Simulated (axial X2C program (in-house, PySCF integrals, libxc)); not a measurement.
DbCl: relativistic diatomic calculation

System: DbCl, single determinant with Ω = 2. The distance is the PBE0 minimum at charge 0.
Method: expectation values, HF and Kohn-Sham, two-component X2C with atomic mean-field Coulomb and Gaunt terms, Db dyall-cv3z, Cl dyall-av3z (cores contracted) (axial X2C program (in-house, PySCF integrals, libxc)).

Summary:

| quantity | value |
| --- | --- |
| outcome | converged; the levels of theory disagree widely |
| hardware | 1 thread of Arm Neoverse V1, 24 GiB of memory available, shared host |
| wall time | 12 s |
| peak memory | 0.56 GiB |

Input:
```
{"zs": [105, 17], "q": 0, "bas": ["dyall-cv3z", "dyall-av3z"], "r0": 2.48, "levels": ["PBE0", "HF", "B3LYP", "BHandHLYP", "r2SCAN"], "nst": 3}
```

The line is the task of a batch: nuclear charges, charge, bases, the levels to run, a first guess of the distance and further settings. This report covers the levels named above. The log is that of the reference distance, started from orbitals converged before.

Launched within a batch (the task file carries these settings):
```bash
python <driver script> task.json out
```

Output:
```
two-component X2C + atomic mean field  PBE0
basis functions 284  fitting functions 1262  grid points 5082
iter        total energy     max residual
   1     -40104.694378280     2.60e-06
   2     -40104.694378280     4.42e-06
converged
one-electron -54900.42886630  Coulomb 15100.71677519  exact exchange -161.54685345  xc functional -497.44519793  nuclear repulsion 403.32251131  atomic mean-field constant -49.31274710
```

Expectation values by level of theory:

| quantity | PBE0 | HF | B3LYP | BHandHLYP | r2SCAN |
| --- | --- | --- | --- | --- | --- |
| effective field for an electron dipole moment (GV/cm) | −128 | −513 | −109 | −191 | −66.0 |
| field gradient at the first nucleus (a.u.) | −8.14 | −13.2 | −7.87 | −10.4 | −7.30 |
| field gradient at the second nucleus (a.u.) | 0.624 | 0.545 | 0.576 | 0.556 | 0.618 |
| A∥/gI, first nucleus (MHz) | 1550 | 388 | 1580 | 1400 | 893 |
| A∥/gI, second nucleus (MHz) | 26.7 | 16.7 | 25.5 | 19.1 | 30.9 |

Each column comes from one determinant with 2 or more unpaired spinors, which can mix states, in a basis with contracted cores. The levels disagree widely: the effective field runs from −513 to −66.0 GV/cm and A∥/gI at the first nucleus runs from 388 to 1580 MHz. They may not all have settled in the same state, and these values aren't reliable properties of the molecule.

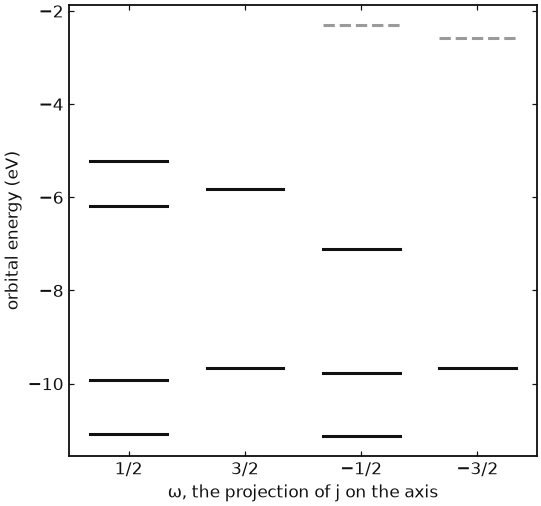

Fig. 1: Orbital energies (PBE0) near the frontier at 2.34 Å, filled (solid) and empty (dashed). The highest filled spinor (1/2; 70 % Db d, 17 % Db p) lies at −5.23 eV, the lowest empty one (−3/2; 87 % Db d, 4 % Cl p) at −2.57 eV.
